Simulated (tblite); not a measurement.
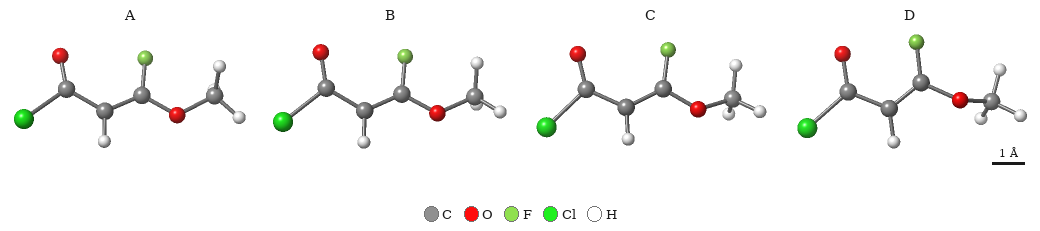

4 geometries from one relaxation of C$_{4}$H$_{4}$ClFO$_{2}$, in shuffled order. A ball-and-stick model, seen at a tilt.

Method: tblite, GFN2-xTB geometry optimisation, gas phase. 

Order the frames from highest to lowest energy.

D, C, B, A. They are steps 0, 24, 52, 101, at +79.7 kJ/mol, +13.2 kJ/mol, +2.85 kJ/mol relative to the last. Over 101 geometry steps the energy falls by 79.7 kJ/mol. The atom that moves furthest after the best rigid fit is an H atom (1.02 Å). Largest moves by element: H 1.02 Å, F 0.95 Å, Cl 0.76 Å, O 0.70 Å, C 0.57 Å. Among the contacts that change: C–O 1.407 → 1.315 Å, C–O 1.256 → 1.189 Å, C–H 1.106 → 1.075 Å, C–C 1.323 → 1.348 Å. Among the angles between lasting bonds that change: C–C–O 121.7° → 130.1°, O–C–C 116.4° → 123.1°, O–C–F 121.7° → 115.0°. Groups turn about C–O by about 65°.
